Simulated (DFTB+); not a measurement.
NiF$_{4}$ (charge −2): geometry relaxation (part 1 of 2)

The run: geometry relaxation of NiF$_{4}$, charge −2, multiplicity 3. Method and program: GFN1-xTB, R-SCC, dispersion built in (DFTB+ 25.1).

The geometry comes from this level: GFN2-xTB.

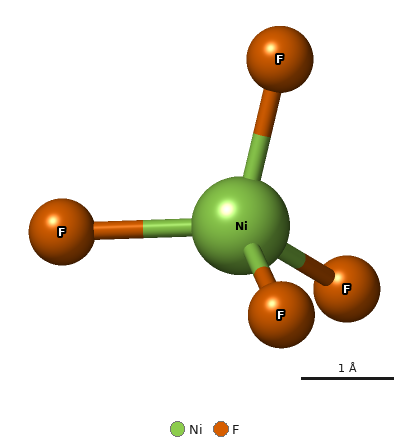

*The starting structure (ball-and-stick view, seen at a tilt). Sticks mark near contacts.*

The input (dftb_in.hsd)
```
Geometry = GenFormat {
  <<< "geo.gen"
}

Driver = GeometryOptimisation {
  Optimiser = Rational {}
  MaxSteps = 200
  Convergence = {
    GradElem = 0.0001
  }
  AppendGeometries = Yes
}

Hamiltonian = xTB {
  Method = "GFN1-xTB"
  Charge = -2
  SCCTolerance = 1e-08
  Filling = Fermi {
    Temperature [K] = 300
  }
  SpinPolarisation = Colinear {
    UnpairedElectrons = 2
  }
  SpinConstants = {
    ShellResolvedSpin = No
    Ni = 0.0
    F = 0.0
  }
}

Analysis = {
  PrintForces = Yes
}

Options = {
  WriteResultsTag = Yes
}

InputVersion = 25.1
```

File geo.gen
```
5 C
Ni F
   1  1      0.017120     -0.029280     -0.025070
   2  2      0.049710     -0.079110      1.858750
   3  2      1.890040      0.165490     -0.580000
   4  2     -0.872900      1.501380     -0.667740
   5  2     -1.083980     -1.558490     -0.585930
```

Machine: 1 thread of Intel Xeon @ 2.50GHz (Skylake/Cascade Lake), 32 GiB of memory available, shared host.

Launch command:
```bash
dftb+ > run.log
```

What the program printed
```
|  DFTB+ development version (commit: a23bfb2)

Reading input file 'dftb_in.hsd'
Parser version: 14

--------------------------------------------------------------------------------

Processed input in HSD format written to 'dftb_pin.hsd'

Starting initialization...
--------------------------------------------------------------------------------
WARNING!
-> Dipole printed for a charged system : origin dependent quantity
OpenMP threads:              1
Chosen random seed:          216773781
Current stacksize:           unlimited
Mode:                        Geometry optimisation relaxation
Self consistent charges:     Yes
SCC-tolerance:                 0.100000E-07
Max. scc iterations:                    100
Shell resolved Hubbard:      Yes
Spin polarisation:           Yes
Nr. of up electrons:            21.000000
Nr. of down electrons:          19.000000
Periodic boundaries:         No
Electronic solver:           Relatively robust
Mixer:                       Broyden mixer
Mixing parameter:                  0.200000
Nr. of chrg. vec. in memory:            100
Max. SCC-cycles:                        100
Max. nr. of geometry steps:             200
tblite library version:      0.3.0
-> parametrization:          GFN1-xTB
-> repulsion:                Yes
-> dispersion:               Yes
-> halogen bonding:          Yes
-> electrostatics:           Yes
   -> isotropic:             Yes
   -> anisotropic:           No
   -> third-order:           Yes
Electronic temperature:              0.950045E-03 H      0.258520E-01 eV
Initial charges:             Set automatically (system chrg:  -0.200E+01)
Included shells:            Ni:  d, s, p
                             F:  s, p
Spin coupling constants:     Ni  1(d)-1(d):   0.000000E+00
                             Ni  1(d)-2(s):   0.000000E+00
                             Ni  1(d)-3(p):   0.000000E+00
                             Ni  2(s)-1(d):   0.000000E+00
                             Ni  2(s)-2(s):   0.000000E+00
                             Ni  2(s)-3(p):   0.000000E+00
                             Ni  3(p)-1(d):   0.000000E+00
                             Ni  3(p)-2(s):   0.000000E+00
                             Ni  3(p)-3(p):   0.000000E+00
                             F   1(s)-1(s):   0.000000E+00
                             F   1(s)-2(p):   0.000000E+00
                             F   2(p)-1(s):   0.000000E+00
                             F   2(p)-2(p):   0.000000E+00
Extra options:
                             Mulliken analysis
                             Force calculation
Force type                   original

--------------------------------------------------------------------------------

***  Geometry step: 0

 iSCC Total electronic   Diff electronic      SCC error
    1   -0.24993566E+02    0.00000000E+00    0.99223637E+00
    2   -0.24621295E+02   -0.24993566E+02    0.19411537E+01
    3   -0.25097099E+02    0.37227102E+00    0.99178549E-01
    4   -0.25097752E+02   -0.47580414E+00    0.10328999E+00
    5   -0.25097816E+02   -0.65319534E-03    0.51313376E-01
    6   -0.25097839E+02   -0.64074320E-04    0.56882704E-02
    7   -0.25097884E+02   -0.22420742E-04    0.44353914E-02
    8   -0.25097888E+02   -0.44973471E-04    0.17040014E-03
    9   -0.25097887E+02   -0.39461655E-05    0.13508021E-02
   10   -0.25097887E+02    0.65421220E-06    0.31162151E-04
   11   -0.25097887E+02   -0.10351548E-06    0.11244889E-04
   12   -0.25097887E+02    0.50645323E-07    0.69170864E-06
   13   -0.25097887E+02    0.68847825E-08    0.68235914E-06
   14   -0.25097887E+02    0.73125506E-09    0.34221045E-06
   15   -0.25097887E+02    0.17636381E-09    0.35872421E-08

Total Energy:                      -25.0983015848 H         -682.9595 eV
Extrapolated to 0K:                -25.0985836092 H         -682.9672 eV
Total Mermin free energy:          -25.0988656337 H         -682.9749 eV
Force related energy:              -25.0988656337 H         -682.9749 eV

total energy  -2.5098866E+01 H       energy change -2.5098866E+01 H
gradient norm  8.6894933E-03 H/a0    max. gradient  5.4544013E-03 H/a0
step length    0.0000000E+00 a0      max. step      0.0000000E+00 a0

--------------------------------------------------------------------------------

***  Geometry step: 1

 iSCC Total electronic   Diff electronic      SCC error
    1   -0.25097920E+02    0.00000000E+00    0.56114196E-03
    2   -0.25097921E+02   -0.32796504E-04    0.38459747E-03
    3   -0.25097923E+02   -0.16967052E-05    0.19028449E-03
    4   -0.25097924E+02   -0.16988032E-05    0.87416178E-04
    5   -0.25097924E+02   -0.57903222E-06    0.18329934E-05
    6   -0.25097924E+02    0.15917782E-06    0.29576929E-05
    7   -0.25097924E+02    0.63044041E-08    0.43785142E-06
    8   -0.25097924E+02   -0.24793003E-08    0.20968110E-07
    9   -0.25097924E+02   -0.28973801E-09    0.52405023E-08

Total Energy:                      -25.0983496462 H         -682.9608 eV
Extrapolated to 0K:                -25.0986433340 H         -682.9688 eV
Total Mermin free energy:          -25.0989370217 H         -682.9768 eV
Force related energy:              -25.0989370217 H         -682.9768 eV

total energy  -2.5098937E+01 H       energy change -7.1388004E-05 H
gradient norm  7.7505645E-03 H/a0    max. gradient  4.8873054E-03 H/a0
step length    8.6894933E-03 a0      max. step      5.4544013E-03 a0

--------------------------------------------------------------------------------

***  Geometry step: 2

 iSCC Total electronic   Diff electronic      SCC error
    1   -0.25097879E+02    0.00000000E+00    0.50743763E-02
    2   -0.25097910E+02    0.44556993E-04    0.33893413E-02
    3   -0.25097933E+02   -0.31262161E-04    0.15392140E-02
    4   -0.25097938E+02   -0.23083454E-04    0.75782537E-03
    5   -0.25097937E+02   -0.49903336E-05    0.13776536E-03
    6   -0.25097937E+02    0.89935453E-06    0.28883985E-04
    7   -0.25097937E+02    0.31951219E-06    0.35051417E-05
    8   -0.25097937E+02   -0.18411711E-07    0.72195792E-05
    9   -0.25097937E+02   -0.18065904E-09    0.75279094E-07
   10   -0.25097937E+02   -0.33859564E-08    0.38919996E-08

Total Energy:                      -25.0984443131 H         -682.9634 eV
Extrapolated to 0K:                -25.0988390696 H         -682.9742 eV
Total Mermin free energy:          -25.0992338261 H         -682.9849 eV
Force related energy:              -25.0992338261 H         -682.9849 eV

total energy  -2.5099234E+01 H       energy change -2.9680440E-04 H
gradient norm  2.8513594E-03 H/a0    max. gradient  1.2899663E-03 H/a0
step length    7.1867776E-02 a0      max. step      4.5317194E-02 a0

--------------------------------------------------------------------------------

***  Geometry step: 3

 iSCC Total electronic   Diff electronic      SCC error
    1   -0.25097914E+02    0.00000000E+00    0.55552055E-03
    2   -0.25097916E+02    0.23359896E-04    0.37766258E-03
    3   -0.25097917E+02   -0.18916512E-05    0.13813642E-03
    4   -0.25097918E+02   -0.18382950E-05    0.75118615E-04
    5   -0.25097918E+02   -0.56184976E-06    0.11964920E-05
    6   -0.25097918E+02    0.11533683E-06    0.24728473E-05
    7   -0.25097918E+02    0.63966752E-08    0.23288026E-06
    8   -0.25097918E+02   -0.25291129E-08    0.17071963E-07
    9   -0.25097918E+02   -0.22275159E-09    0.79763840E-09

Total Energy:                      -25.0984315386 H         -682.9631 eV
Extrapolated to 0K:                -25.0988383225 H         -682.9741 eV
Total Mermin free energy:          -25.0992451064 H         -682.9852 eV
Force related energy:              -25.0992451064 H         -682.9852 eV

total energy  -2.5099245E+01 H       energy change -1.1280260E-05 H
gradient norm  2.9561379E-03 H/a0    max. gradient  1.4093581E-03 H/a0
step length    8.3019580E-03 a0      max. step      5.0732313E-03 a0

--------------------------------------------------------------------------------

***  Geometry step: 4

 iSCC Total electronic   Diff electronic      SCC error
    1   -0.25097861E+02    0.00000000E+00    0.15997131E-02
    2   -0.25097867E+02    0.57318866E-04    0.99308176E-03
    3   -0.25097872E+02   -0.59245178E-05    0.32659147E-03
    4   -0.25097873E+02   -0.53141341E-05    0.16296948E-03
    5   -0.25097873E+02   -0.13278303E-05    0.76979974E-05
    6   -0.25097873E+02    0.21579601E-06    0.53351300E-05
    7   -0.25097873E+02    0.30963584E-07    0.51645943E-06
    8   -0.25097873E+02   -0.39129446E-08    0.27994164E-06
    9   -0.25097873E+02   -0.56161298E-09    0.26270550E-08

Total Energy:                      -25.0983994799 H         -682.9622 eV
Extrapolated to 0K:                -25.0988396390 H         -682.9742 eV
Total Mermin free energy:          -25.0992797980 H         -682.9862 eV
Force related energy:              -25.0992797980 H         -682.9862 eV

total energy  -2.5099280E+01 H       energy change -3.4691672E-05 H
gradient norm  3.3698745E-03 H/a0    max. gradient  1.6084053E-03 H/a0
step length    2.4803982E-02 a0      max. step      1.3408559E-02 a0

--------------------------------------------------------------------------------

***  Geometry step: 5

 iSCC Total electronic   Diff electronic      SCC error
    1   -0.25097807E+02    0.00000000E+00    0.24423314E-02
    2   -0.25097815E+02    0.66323371E-04    0.13328848E-02
    3   -0.25097823E+02   -0.84299379E-05    0.38581591E-03
    4   -0.25097824E+02   -0.76192668E-05    0.13863223E-03
    5   -0.25097824E+02   -0.13727750E-05    0.18368864E-04
    6   -0.25097824E+02    0.24665970E-06    0.44660675E-05
    7   -0.25097824E+02    0.49106085E-07    0.96384149E-06
    8   -0.25097824E+02   -0.21866207E-08    0.57052311E-06
    9   -0.25097824E+02   -0.76832407E-09    0.10293459E-07
   10   -0.25097824E+02   -0.14538415E-09    0.61788574E-09

Total Energy:                      -25.0983610541 H         -682.9612 eV
Extrapolated to 0K:                -25.0988472027 H         -682.9744 eV
Total Mermin free energy:          -25.0993333512 H         -682.9876 eV
Force related energy:              -25.0993333512 H         -682.9876 eV

total energy  -2.5099333E+01 H       energy change -5.3553174E-05 H
gradient norm  3.7413611E-03 H/a0    max. gradient  1.9797969E-03 H/a0
step length    3.9326979E-02 a0      max. step      1.7267234E-02 a0

--------------------------------------------------------------------------------

***  Geometry step: 6

 iSCC Total electronic   Diff electronic      SCC error
    1   -0.25097755E+02    0.00000000E+00    0.35807155E-02
    2   -0.25097766E+02    0.68748923E-04    0.19569176E-02
    3   -0.25097777E+02   -0.11176365E-04    0.35072107E-03
    4   -0.25097778E+02   -0.10700820E-04    0.14595567E-03
    5   -0.25097777E+02   -0.91346491E-06    0.42229938E-04
    6   -0.25097777E+02    0.44074160E-06    0.73681852E-06
    7   -0.25097777E+02    0.58128059E-07    0.47041296E-06
    8   -0.25097777E+02    0.38503600E-09    0.41196533E-06
    9   -0.25097777E+02   -0.15031532E-10    0.38853409E-08

Total Energy:                      -25.0983192553 H         -682.9600 eV
Extrapolated to 0K:                -25.0988644782 H         -682.9749 eV
Total Mermin free energy:          -25.0994097011 H         -682.9897 eV
Force related energy:              -25.0994097011 H         -682.9897 eV

total energy  -2.5099410E+01 H       energy change -7.6349911E-05 H
gradient norm  3.5835539E-03 H/a0    max. gradient  2.0779181E-03 H/a0
step length    6.1564563E-02 a0      max. step      2.6228551E-02 a0

--------------------------------------------------------------------------------

***  Geometry step: 7

 iSCC Total electronic   Diff electronic      SCC error
    1   -0.25097757E+02    0.00000000E+00    0.26403284E-02
    2   -0.25097763E+02    0.20163628E-04    0.15932491E-02
    3   -0.25097770E+02   -0.56423969E-05    0.26408061E-03
    4   -0.25097769E+02   -0.67886429E-05    0.14180242E-03
    5   -0.25097769E+02    0.46134154E-07    0.23294703E-04
    6   -0.25097769E+02    0.56404339E-06    0.52011157E-05
    7   -0.25097769E+02    0.71749540E-08    0.10067137E-05
    8   -0.25097769E+02    0.45764779E-08    0.23189645E-06
    9   -0.25097769E+02    0.98676622E-10    0.53490590E-09

Total Energy:                      -25.0983032321 H         -682.9596 eV
Extrapolated to 0K:                -25.0988846385 H         -682.9754 eV
Total Mermin free energy:          -25.0994660450 H         -682.9912 eV
Force related energy:              -25.0994660450 H         -682.9912 eV

total energy  -2.5099466E+01 H       energy change -5.6343862E-05 H
gradient norm  2.7112207E-03 H/a0    max. gradient  1.6316256E-03 H/a0
step length    5.1722851E-02 a0      max. step      2.4885777E-02 a0

--------------------------------------------------------------------------------

***  Geometry step: 8

 iSCC Total electronic   Diff electronic      SCC error
    1   -0.25097782E+02    0.00000000E+00    0.89017185E-03
    2   -0.25097783E+02   -0.12876598E-04    0.62695097E-03
    3   -0.25097785E+02   -0.11287794E-05    0.18256965E-03
    4   -0.25097785E+02   -0.20572275E-05    0.46300603E-04
    5   -0.25097784E+02    0.44599749E-06    0.59462026E-05
    6   -0.25097784E+02    0.18560449E-06    0.12951309E-05
    7   -0.25097784E+02   -0.34863668E-08    0.15602300E-06
    8   -0.25097784E+02    0.33546250E-08    0.11251311E-08

Total Energy:                      -25.0983067002 H         -682.9597 eV
Extrapolated to 0K:                -25.0988971076 H         -682.9757 eV
Total Mermin free energy:          -25.0994875150 H         -682.9918 eV
Force related energy:              -25.0994875150 H         -682.9918 eV

total energy  -2.5099488E+01 H       energy change -2.1470044E-05 H
gradient norm  1.9804235E-03 H/a0    max. gradient  1.0257750E-03 H/a0
step length    2.3232895E-02 a0      max. step      1.1958897E-02 a0

--------------------------------------------------------------------------------

***  Geometry step: 9
```

Time and hardware: the DFTB+ run behind this (5 atoms in its input) took 0.42 s of wall time on one thread of Intel Xeon Platinum 8259CL (Skylake/Cascade Lake). The machine was shared with other jobs, which can slow a run.
